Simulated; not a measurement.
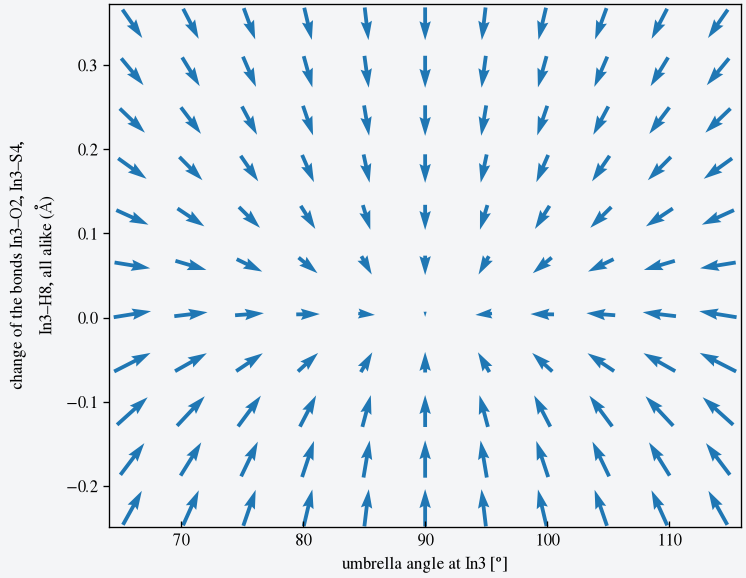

CH₅InOS, SMILES C[O][InH][SH]. First axis: umbrella angle at In3 (between each of its bonds and their common axis; 90 is planar). Second axis: change of the bonds In3–O2, In3–S4, In3–H8, all alike. Nothing is relaxed (all other coordinates rigid). The scan uses an 11 × 11 grid. Points are written as (first, second). The calculation used an electronic-structure code, RKS PBE-D4/def2-SVP.

The picture shows arrows along the force (downhill), their lengths compressed.

The arrows alone are given. Where is the energy lowest?

The arrows converge at about (90°, 0.000 Å) (read from the interpolated surface).

The energy map of the same scan:

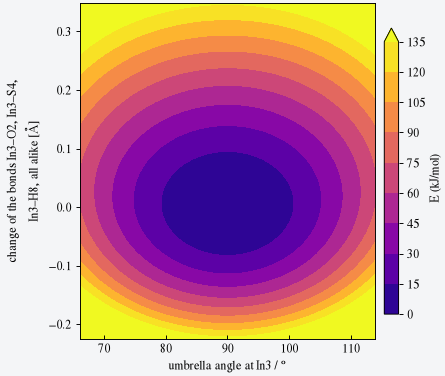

Energies are in kJ/mol, from the relaxed molecule at the same level; between grid points the surface is interpolated.

The run behind this (9 atoms in its input) took 14 min of wall time on one thread of Arm Neoverse V1. The host was shared, and the program was a development build.
